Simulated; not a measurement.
**V(100) + 1 layer Au(100) / 4.0 Å vacuum / V(100) under bias**

Wanted: I(V), the biased transmission and the potential profile of V(100) + 1 layer Au(100) / 4.0 Å vacuum / V(100).

Main program and level: unnamed code; plane-wave DFT, PBE, PAW files; density and current solved under bias between two reservoirs (Landauer), atoms on ideal sites.

## 1. The starting structure

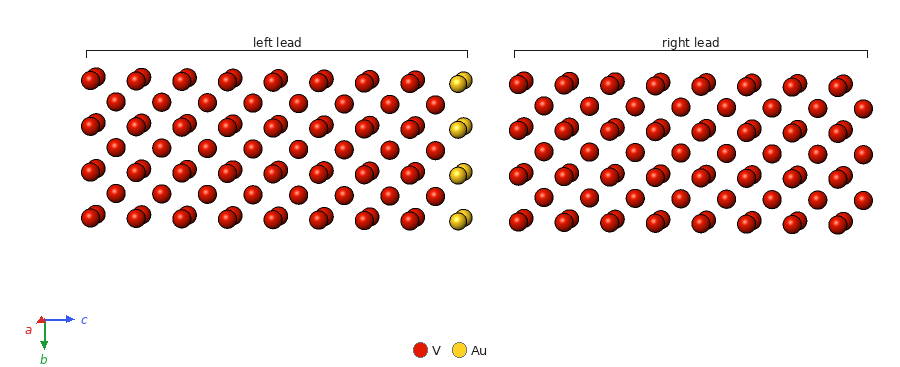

Start, viewed from the side, with the c axis across the page; vanadium red, gold yellow. 1×3×1 cells are drawn. Some periodic images of atoms are drawn too.

The cell holds 33 atoms: 32 V and 1 Au. Its edges and angles: a = 3.026 Å, b = 3.026 Å, c = 65.072 Å, α = 90.0°, β = 90.0°, γ = 90.0°. It derives from V and Au. Regions: left lead, 17 atoms (16 V and 1 Au); right lead, 16 atoms (16 V). Vacuum lies along c.

## 2. The bias sweep

The density is solved on a 6×6 mesh with one point along the slab's normal, since vacuum closes the cell; the transmission takes a finer 14×14 mesh, because tunnelling weighs small parts of the zone. The current is taken at 300 K, and the energy step of 0.036 eV resolves that Fermi function; the density is filled with the wider smearing of 0.1 eV, which the coarser mesh needs. The outer part of each lead acts as a reservoir. Both signs of the bias are run because the two electrodes differ.

The input, input.yaml:

```yaml
crystal:
  lattice:
    - [3.026, 0.0, 0.0]
    - [0.0, 3.026, 0.0]
    - [0.0, 0.0, 65.0724631426]
  atoms:
    - { symbol: V, position: [0.0, 0.0, 0.1075723841] }
    - { symbol: V, position: [0.5, 0.5, 0.1308233866] }
    - { symbol: V, position: [0.0, 0.0, 0.154074389] }
    - { symbol: V, position: [0.5, 0.5, 0.1773253915] }
    - { symbol: V, position: [0.0, 0.0, 0.2005763939] }
    - { symbol: V, position: [0.5, 0.5, 0.2238273964] }
    - { symbol: V, position: [0.0, 0.0, 0.2470783988] }
    - { symbol: V, position: [0.5, 0.5, 0.2703294013] }
    - { symbol: V, position: [0.0, 0.0, 0.2935804037] }
    - { symbol: V, position: [0.5, 0.5, 0.3168314062] }
    - { symbol: V, position: [0.0, 0.0, 0.3400824086] }
    - { symbol: V, position: [0.5, 0.5, 0.3633334111] }
    - { symbol: V, position: [0.0, 0.0, 0.3865844135] }
    - { symbol: V, position: [0.5, 0.5, 0.409835416] }
    - { symbol: V, position: [0.0, 0.0, 0.4330864184] }
    - { symbol: V, position: [0.5, 0.5, 0.4563374209] }
    - { symbol: Au, position: [0.0, 0.0, 0.4821926454] }
    - { symbol: V, position: [0.0, 0.0, 0.5436625791] }
    - { symbol: V, position: [0.5, 0.5, 0.5669135816] }
    - { symbol: V, position: [0.0, 0.0, 0.590164584] }
    - { symbol: V, position: [0.5, 0.5, 0.6134155865] }
    - { symbol: V, position: [0.0, 0.0, 0.6366665889] }
    - { symbol: V, position: [0.5, 0.5, 0.6599175914] }
    - { symbol: V, position: [0.0, 0.0, 0.6831685938] }
    - { symbol: V, position: [0.5, 0.5, 0.7064195963] }
    - { symbol: V, position: [0.0, 0.0, 0.7296705987] }
    - { symbol: V, position: [0.5, 0.5, 0.7529216012] }
    - { symbol: V, position: [0.0, 0.0, 0.7761726036] }
    - { symbol: V, position: [0.5, 0.5, 0.7994236061] }
    - { symbol: V, position: [0.0, 0.0, 0.8226746085] }
    - { symbol: V, position: [0.5, 0.5, 0.845925611] }
    - { symbol: V, position: [0.0, 0.0, 0.8691766134] }
    - { symbol: V, position: [0.5, 0.5, 0.8924276159] }
kpoints:
  mp_grid: { grid: [6, 6, 1] }
hamiltonian:
  xc: pbe
scf:
  occupations: { method: fermi_dirac, width: 0.1 }
  max_iter: 80
output:
  current_voltage:
    leads: [[7, 9], [24, 26]]
    bias: [0.5, -0.5, 1.0, -1.0]
    kmesh: [14, 14]
    de: 0.036
    electrode_ends: [16, 17]
  write_potential: true
  write_density: true
  volumetric_format: npy
  elf: true
```

Launch:

```
$ dft run input.yaml --threads 4 --pin off --max-ram 15360MiB --backend cpu --events-out ev --progress --plain --runs-dir out
```

Numbers of over 12 decimals in the logs are rounded to 6 here.

The log of the run:

```text
Engine: dft, aarch64-unknown-linux-gnu
Pseudopotentials: kind: paw
Pseudopotential: V, paw, valence charge 13, recommended cutoff 420 eV (normal), V.paw
Pseudopotential: Au, paw, valence charge 19, recommended cutoff 420 eV (normal), Au.paw
Functional definition: PBE
  parameter kappa = 0.804
  parameter beta = 0.066725
  exchange = pbe_x(kappa = kappa, mu = beta*pi^2/3)
  correlation = pbe_c(beta = beta)
Crystal: 33 atoms, lattice volume = 595.847 Å³
Basis set: ecut = 420 eV, 11473 PW (Γ)
Bands: 261, of which v1, the nominal top of the filled ones, is band 218 counted from 1 (217 counted from 0)
Symmetry: 8 space group operations
Space group: P4mm (ITA 99), of the structure as read, at distance tolerance 8.4e-5 Å
k-points: 10 of 36
Non-local potential: V, projectors of the file, l = 0: 3, l = 1: 2, l = 2: 3, l = 3: 1
Non-local potential: Au, projectors of the file, l = 0: 3, l = 1: 2, l = 2: 2, l = 3: 1
PAW form: soft (Blöchl's): semilocal exchange-correlation on the pseudo side does not see the compensation charge
PAW one-centre angular grid: V, 590 points (default); XC on 64 Gauss nodes
PAW one-centre angular grid: Au, 590 points (default); XC on 64 Gauss nodes
Initial density: superposition of atomic densities (neutral atoms: chi_scale 0, normalization atom), corrected by the library's trained network
Initial wavefunctions: pseudopotential atomic-orbital guess
Functional: x = pbe(κ = 0.804, μ = 0.219515), c = pbe(β = 0.066725)
SCF iter   1: F=—  HF=-106345.408165 eV  |F-HF|=—  |Δ(HF+E_count)|=         —  Δρ=5.46e-2  dr2=2.31e3  ethr=1.77e-3  ⟨swp⟩=8.2  Hψ=10910  notcnv=0
preconditioner: auto → LDOS  [metal: Δε(μ)=0.009 eV  Ē_g=2.984 eV  σ=0.100 eV  W_gap=0.02  n_scr=184 (ndim 8)  ℏωp=19.9 eV  f_vac=0.189  D(μ)=47.87/eV (n_scr^D=550)  β→1.0]
SCF iter   2: F=—  HF=-106343.065112 eV  |F-HF|=—  |Δ(HF+E_count)|=    2.34e0  Δρ=3.20e-2  dr2=7.99e2  ethr=1.77e-3  ⟨swp⟩=4.3  Hψ=3862  notcnv=0  defer=1
SCF iter   3: F=—  HF=-106342.389220 eV  |F-HF|=—  |Δ(HF+E_count)|=   6.76e-1  Δρ=5.75e-3  dr2=2.18e0  ethr=1.77e-3  ⟨swp⟩=2.7  Hψ=4094  notcnv=0
SCF iter   4: F=—  HF=-106342.368074 eV  |F-HF|=—  |Δ(HF+E_count)|=   2.11e-2  Δρ=2.19e-3  dr2=7.94e-2  ethr=5.01e-4  ⟨swp⟩=2.1  Hψ=3830  notcnv=0
SCF iter   5: F=—  HF=-106342.363068 eV  |F-HF|=—  |Δ(HF+E_count)|=   5.01e-3  Δρ=8.34e-4  dr2=6.64e-2  ethr=1.83e-5  ⟨swp⟩=2.7  Hψ=4845  notcnv=0
SCF iter   6: F=—  HF=-106342.363000 eV  |F-HF|=—  |Δ(HF+E_count)|=   6.80e-5  Δρ=1.93e-4  dr2=4.74e-3  ethr=1.53e-5  ⟨swp⟩=1.6  Hψ=2666  notcnv=0
SCF iter   7: F=—  HF=-106342.362972 eV  |F-HF|=—  |Δ(HF+E_count)|=   2.76e-5  Δρ=7.24e-5  dr2=1.29e-3  ethr=1.09e-6  ⟨swp⟩=2.1  Hψ=3346  notcnv=0
SCF iter   8: F=—  HF=-106342.362949 eV  |F-HF|=—  |Δ(HF+E_count)|=   2.34e-5  Δρ=2.18e-5  dr2=3.97e-5  ethr=2.96e-7  ⟨swp⟩=2.0  Hψ=3361  notcnv=0
SCF iter   9: F=—  HF=-106342.363289 eV  |F-HF|=—  |Δ(HF+E_count)|=   3.41e-4  Δρ=1.43e-5  dr2=2.65e-5  ethr=9.12e-9  ⟨swp⟩=2.3  Hψ=3380  notcnv=0
SCF iter  10: F=—  HF=-106342.363289 eV  |F-HF|=—  |Δ(HF+E_count)|=   9.38e-8  Δρ=4.61e-6  dr2=2.57e-6  ethr=6.09e-9  ⟨swp⟩=1.7  Hψ=2973  notcnv=0
SCF iter  11: F=—  HF=-106342.363289 eV  |F-HF|=—  |Δ(HF+E_count)|=   1.21e-8  Δρ=1.55e-6  dr2=1.02e-7  ethr=5.90e-10  ⟨swp⟩=2.2  Hψ=3085  notcnv=0
SCF iter  12: F=-106342.363289 eV  HF=-106342.363289 eV  |F-HF|=1.45e-8  |Δ(HF+E_count)|=   7.65e-9  Δρ=7.80e-7  dr2=1.65e-8  ethr=2.30e-11  ⟨swp⟩=9.3  Hψ=6975  notcnv=0
SCF 1 converged in 12 iterations: F = -106342.363289 eV  dr2 = 1.65e-8
  greatest PAW one-centre occupation: 1.000 electrons in one spin orbital (limit 2), on the Au atom at site 16 (counted from 0), in its partial waves of l = 0
bias +0 V, iteration  1: dr2 2.62e-1 eV, mean Fermi level 11.7570 eV
bias +0 V, iteration  2: dr2 2.61e-3 eV, mean Fermi level 11.7576 eV
bias +0 V, iteration  3: dr2 5.78e-4 eV, mean Fermi level 11.7566 eV
bias +0 V, iteration  4: dr2 5.02e-5 eV, mean Fermi level 11.7573 eV
bias +0 V, iteration  5: dr2 1.75e-5 eV, mean Fermi level 11.7574 eV
bias +0 V, iteration  6: dr2 4.42e-6 eV, mean Fermi level 11.7575 eV
bias +0 V, iteration  7: dr2 1.41e-7 eV, mean Fermi level 11.7575 eV
bias +0 V, iteration  8: dr2 8.81e-9 eV, mean Fermi level 11.7575 eV
bias +0.5 V, iteration  1: dr2 3.11e3 eV, mean Fermi level 11.7816 eV
bias +0.5 V, iteration  2: dr2 4.23e2 eV, mean Fermi level 11.7595 eV
bias +0.5 V, iteration  3: dr2 6.57e1 eV, mean Fermi level 11.7453 eV
bias +0.5 V, iteration  4: dr2 1.39e-1 eV, mean Fermi level 11.7490 eV
bias +0.5 V, iteration  5: dr2 2.85e-2 eV, mean Fermi level 11.7494 eV
bias +0.5 V, iteration  6: dr2 2.67e-3 eV, mean Fermi level 11.7491 eV
bias +0.5 V, iteration  7: dr2 2.17e-4 eV, mean Fermi level 11.7490 eV
bias +0.5 V, iteration  8: dr2 2.59e-5 eV, mean Fermi level 11.7488 eV
bias +0.5 V, iteration  9: dr2 1.00e-6 eV, mean Fermi level 11.7487 eV
bias +0.5 V, iteration 10: dr2 2.37e-7 eV, mean Fermi level 11.7487 eV
bias +0.5 V, iteration 11: dr2 7.62e-8 eV, mean Fermi level 11.7487 eV
bias -0.5 V, iteration  1: dr2 2.12e0 eV, mean Fermi level 11.7621 eV
bias -0.5 V, iteration  2: dr2 1.14e-1 eV, mean Fermi level 11.7626 eV
bias -0.5 V, iteration  3: dr2 3.55e-2 eV, mean Fermi level 11.7619 eV
bias -0.5 V, iteration  4: dr2 7.33e-4 eV, mean Fermi level 11.7621 eV
bias -0.5 V, iteration  5: dr2 1.57e-4 eV, mean Fermi level 11.7619 eV
[...]
bias -1 V, iteration  6: dr2 9.21e-3 eV, mean Fermi level 11.7713 eV
bias -1 V, iteration  7: dr2 4.54e-4 eV, mean Fermi level 11.7717 eV
bias -1 V, iteration  8: dr2 7.68e-5 eV, mean Fermi level 11.7717 eV
bias -1 V, iteration  9: dr2 1.32e-5 eV, mean Fermi level 11.7716 eV
bias -1 V, iteration 10: dr2 7.30e-6 eV, mean Fermi level 11.7716 eV
bias -1 V, iteration 11: dr2 4.69e-7 eV, mean Fermi level 11.7716 eV
bias -1 V, iteration 12: dr2 1.61e-7 eV, mean Fermi level 11.7716 eV
bias -1 V, iteration 13: dr2 3.60e-8 eV, mean Fermi level 11.7716 eV
transmission: 117 of 1116 steps passed
transmission: 225 of 1116 steps passed
[...]
transmission: 1116 of 1116 steps passed
WARN: The output density's exchange-correlation potential varies sharply where the density is thin. Do not read a vacuum level from v_tot or v_xc, or from such a field of the output density. On a cell that repeats whose density bears no net charge and no dipole along the vacuum's axis use v_es (v_loc + v_h of the components); under efield.dipole_correction with no amplitude use v_es + v_field, which holds any externa [...]
SCF converged after 12 iterations
Free energy (F): -106342.363289 eV
Harris-Foulkes:  -106342.363289 eV  (|F-HF|=1.45e-8)
Internal energy: -106340.517128 eV  (E = F + TS)
E sigma→0 (E₀):  -106341.440209 eV
Entropy (-TS):   -1.846161 eV (-55.944 meV/atom)
Fermi energy:    11.753541 eV
--- Per-component energies (eV) ---
  E_band       = -7025.239633
  E_kinetic    = 11327.263348
  E_local      = -682406.155400  (includes V_loc(G=0)·N_el)
  E_nonlocal   = -1383.881013
  E_hartree    = 338832.266790
  E_xc         = -4386.445346
  E_vxc        = -5545.397079  (∫ρ·V_xc dr)
  E_paw        = -45308.779742  (= ΣΔE_a)
  E_vpaw       = -6681.539468  (= ΣTr[D̂ρ^β])
  E_aug_tail   = 0.009750  (compensation charges beyond the density's cutoff)
  E_ewald      = 276985.204484
  E_smearing   = -1.846161  (= −TS)
  E_closure    = 0.000000  (closes the sum)
  Σ components = -106342.363289   (vs F -106342.363289, Δ=0.00e0)
--- Band table (eV; the first three rows and the last of 10) ---
  k-point 0: bands = [... 214 lower, 12.1692, 12.1692, 12.1717, 12.1717, 12.1967, 12.1975, 12.2467, 12.2692, ... 39 higher]
  k-point 1: bands = [... 214 lower, 11.9403, 12.0187, 12.0293, 12.0684, 12.0714, 12.0810, 12.0980, 12.1049, ... 39 higher]
  k-point 2: bands = [... 214 lower, 11.8405, 11.9327, 11.9563, 11.9747, 11.9767, 11.9804, 11.9899, 11.9914, ... 39 higher]
  k-point 9: bands = [... 214 lower, 11.6365, 11.6512, 11.6512, 12.0524, 12.0524, 12.0783, 12.0783, 12.5019, ... 39 higher]
--- Current–voltage curve ---
  leads      : [7, 9] from 7.00 to 29.70 and [24, 26] from 35.38 to 58.07 Å, reservoirs outside 21.44 and 43.63
  electrodes : end at 31.38 and 35.38 Å
  density    : 520 bands, filled at a thermal energy of 1.000e-1 eV; current at 300 K
  bias (V)   current (A)   every other point   every other energy   edges, levels   drop (V)   electrons moved   misfit (meV)   iterations
        +0      0.0000e0            0.0000e0             0.0000e0        0.0000e0     +0.000            0.00e0           38.1   8
      +0.5     7.6700e-6           6.2288e-6            7.6720e-6       6.0195e-8     +0.471           5.80e-3           41.0   11
      -0.5    -7.7388e-6          -5.6421e-6           -7.8176e-6       3.7453e-7     -0.467          -4.24e-3           39.7   9
        +1     9.8693e-6           8.4120e-6            9.8648e-6       3.1819e-7     +0.949           6.03e-3           40.7   13
        -1    -1.0125e-5          -6.8338e-6           -1.0122e-5       2.9564e-7     -0.953          -1.58e-2           41.6   13
  At 0 V the conductance is 2.4199e-5 S, 2.6427e14 S/m².
```

The job ended after 32 min (4 threads of Arm Neoverse V2, shared host; peak memory 7.2 GiB).

This run has no spin polarisation, although V can carry a moment.

This step gave:

| Item | Value |
| --- | --- |
| free energy | -106342.3633 eV |
| energy at zero smearing | -106341.4402 eV |
| Fermi energy | 11.75 eV |
| conductance at 0 V | 2.64e14 S/m² |
| conductance at 0 V per cell | 0.3123 G₀ |
| current at 0.5 V | 7.67e-6 A |
| voltage drop at 0.5 V | 0.4714 V |
| current at -0.5 V | -7.74e-6 A |
| voltage drop at -0.5 V | -0.4671 V |
| current at 1 V | 9.87e-6 A |
| voltage drop at 1 V | 0.9492 V |
| current at -1 V | -1.01e-5 A |
| voltage drop at -1 V | -0.9525 V |
| cell area | 9.157 Å² |
| I/V at the lowest positive bias, per cell | 0.1980 G₀ |

Cell area 9.157 Å². The current through one cell, I by bias:

| bias (V) | current through one cell, I (μA) |
| --- | --- |
| -1.000 | -10.1 |
| -0.500 | -7.74 |
| 0.000 | 0 |
| 0.500 | 7.67 |
| 1.000 | 9.87 |

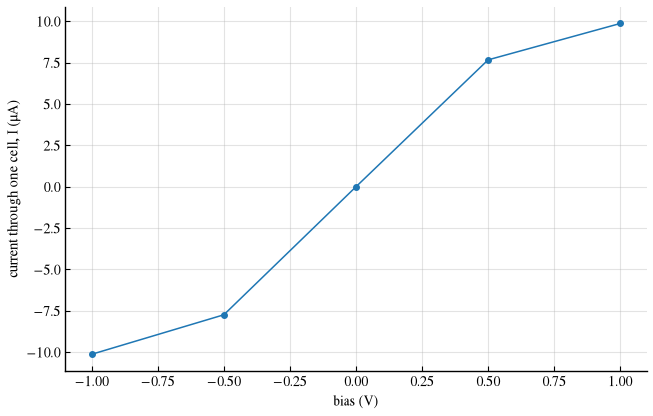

Current through one cell, I against bias.

Curves for up to five of the biases; the window between the two Fermi levels is ±V/2. The transmission per spin, zone mean by energy, zero at the mean Fermi level; read off at these points:

```
energy (eV)    0 V  0.5 V  -0.5 V    1 V    -1 V
      -0.60      -      -       -  0.203   0.145
      -0.47      -  0.205   0.252  0.141   0.192
      -0.40      -  0.176   0.309  0.133   0.155
      -0.20  0.313  0.168   0.189  0.133   0.151
      -0.14  0.287  0.148   0.215  0.166   0.150
       0.00  0.319  0.235   0.197  0.116  0.0998
       0.07  0.320  0.236   0.211  0.114  0.0753
       0.11  0.316  0.253   0.214  0.114   0.100
       0.20  0.287  0.208   0.223  0.155   0.147
       0.25  0.308  0.186   0.228  0.150   0.145
       0.40      -  0.134   0.234  0.135   0.130
       0.43      -  0.130   0.286  0.131   0.130
       0.60      -      -       -  0.117   0.135
```

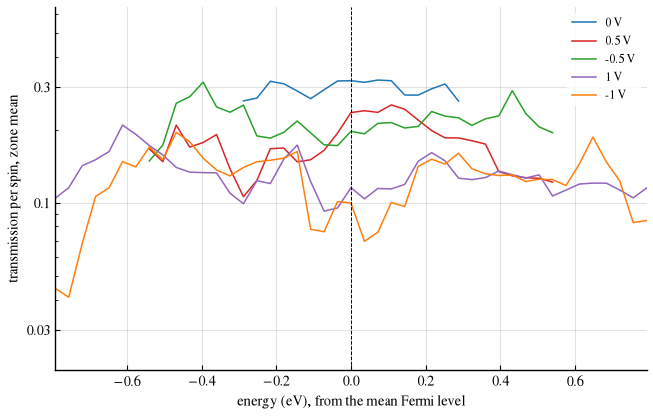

Transmission per spin, zone mean against energy.

Table of open channels of the leads at 0 V, zone mean by energy, zero at the Fermi level:

| energy (eV) | channels left | channels right |
| --- | --- | --- |
| -0.288 | 2.69 | 2.65 |
| -0.252 | 2.83 | 2.83 |
| -0.216 | 2.93 | 2.93 |
| -0.180 | 2.81 | 2.81 |
| -0.144 | 2.81 | 2.81 |
| -0.108 | 2.73 | 2.73 |
| -0.072 | 2.65 | 2.65 |
| -0.036 | 2.55 | 2.55 |
| 0.000 | 2.42 | 2.42 |
| 0.036 | 2.34 | 2.34 |
| 0.072 | 2.30 | 2.30 |
| 0.108 | 2.28 | 2.28 |
| 0.144 | 2.12 | 2.12 |
| 0.180 | 2.08 | 2.08 |
| 0.216 | 1.91 | 1.91 |
| 0.252 | 1.83 | 1.83 |
| 0.288 | 1.69 | 1.69 |

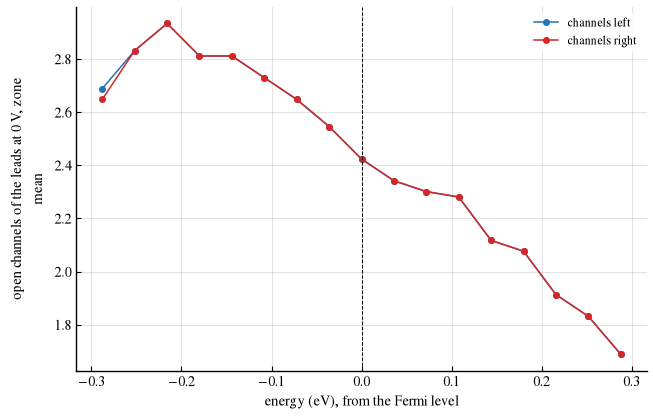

Open channels of the leads at 0 V, zone mean, plotted against energy.

Table of Hartree potential energy less that at 0 V, planar mean by z:

| z (Å) | 0.5 V (eV) | -0.5 V (eV) | 1 V (eV) | -1 V (eV) |
| --- | --- | --- | --- | --- |
| 0 | -0.00961 | 0.00345 | -0.022 | 0.0149 |
| 10 | 0.241 | -0.246 | 0.477 | -0.486 |
| 20 | 0.230 | -0.233 | 0.450 | -0.476 |
| 30 | 0.182 | -0.124 | 0.367 | -0.317 |
| 40 | -0.245 | 0.233 | -0.514 | 0.471 |
| 50 | -0.255 | 0.251 | -0.519 | 0.509 |
| 60 | -0.257 | 0.252 | -0.518 | 0.509 |

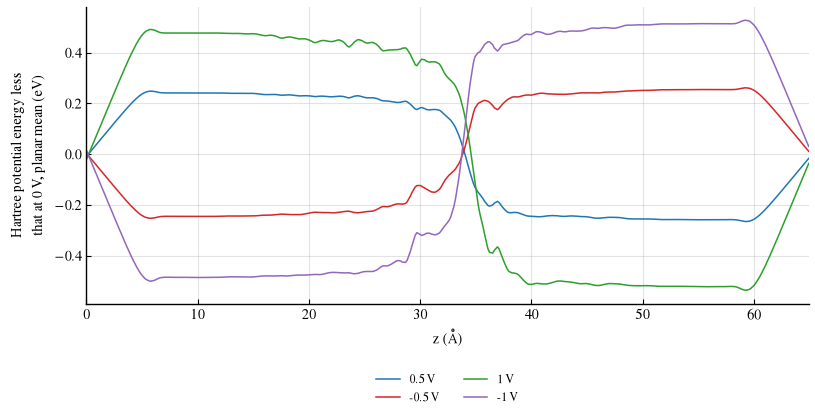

Hartree potential energy less that at 0 V, planar mean against z.

The biased cycles converged, and the potential of a lead differs from one period to the next by at most 42 meV, within some hundredths of an eV as wanted.

By hand: at 1 V the transmission averages 0.127 per spin between −V/2 and V/2, so I ≈ G0 T V = 7.748×10⁻⁵ S × 0.127 × 1 V = 9.8e-6 A, against 9.9e-6 A from the program's sum.

## 3. Differences of the sweep

This step: plane-wave DFT, PBE, PAW files; density and current solved under bias between two reservoirs (Landauer), differences of the sweep.

The dI/dV by differences by bias:

```
bias (V)  dI/dV by differences (G0 a cell)
  -0.750                            0.0616
  -0.250                             0.200
   0.250                             0.198
   0.750                            0.0568
```

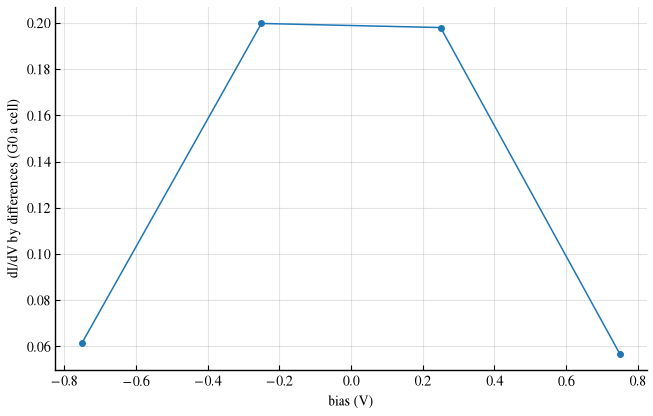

dI/dV by differences, plotted against bias.

Rectification, by row:

```
|V| (V)  I(+V) / |I(-V)|
    0.5           0.9911
      1           0.9747
```

## 4. What came out

| Property | Result |
| --- | --- |
| conductance at 0 V | 2.6e14 S/m² |
| current density at -1 V | -1.11e14 A/m² |
| current density at -0.5 V | -8.45e13 A/m² |
| current density at 0.5 V | 8.38e13 A/m² |
| current density at 1 V | 1.08e14 A/m² |
| voltage drop at 1 V | 0.949 V |

In words: The junction passes 1.1e14 A/m² at 1 V and has a conductance of 2.6e14 S/m² at 0 V. With 0.31 G0 per surface cell the junction lies between tunnelling and contact. 94.9 % of the bias falls between the cuts in the two leads at 1 V, the rest at the reservoirs. From 0.5 to 1 V in size, I/V changes by a factor of 0.64 on the positive branch (sublinear) and 0.65 on the negative one (sublinear). The conductance at 0 V is 1.6 times I/V at 0.5 V: the 0 V transmission averaged over ±0.25 eV is 0.30; the step from there to 0.20 is the change of the transmission under bias. On every other k-point the current differs by up to 33 % (at -1 V), so the mesh isn't converged. Spin-orbit coupling is left out, which matters for Au. Au(100) is stretched by 4.9 % in plane to fit V(100).

[Logs are printed without paths, hosts, clocks, repeated set-up lines and the standing remarks that a program may print on its own settings, such as how far it seeks lower states.]

[Hosts, paths, dates, database ids (printed as entryN), source tags and the programs' standing remarks are cut or masked in the printed files.]
